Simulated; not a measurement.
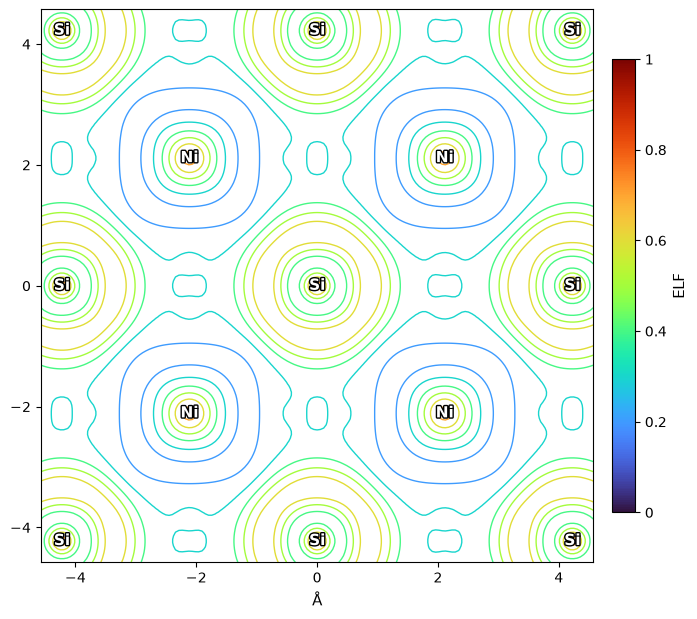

*Si₃Ni. ELF on the (110) plane of the calculation cell.*

Space group Fm-3m (the run itself found R-3m); started from the BiF3 (D0_3) prototype, which need not be the ambient phase; the program warned that a starting moment wasn't kept; spin-polarised, but the moments vanished.

The calculation used DFT PBE, scalar-relativistic, plane waves, PAW.

In a PAW calculation such maps are meaningful between the atoms, not at the nuclei.

Interpret the plot.

- The section cuts through Si and Ni sites.
- Si–Ni (2.99 Å): the ELF peaks at about 0.65 in the valence shell of Si, 0.9 Å from its nucleus, and drops to about 0.15 between the two atoms.
- The features right at Ni lie inside the PAW spheres, where the map follows smoothed inner orbitals and isn't to be read closely.

Cost: a run of the PBE single point behind this (8 atoms in its input) took 68 s of wall time on one thread of Arm Neoverse V1, with a peak memory of 0.71 GiB. The host was shared, and the program was a development build.
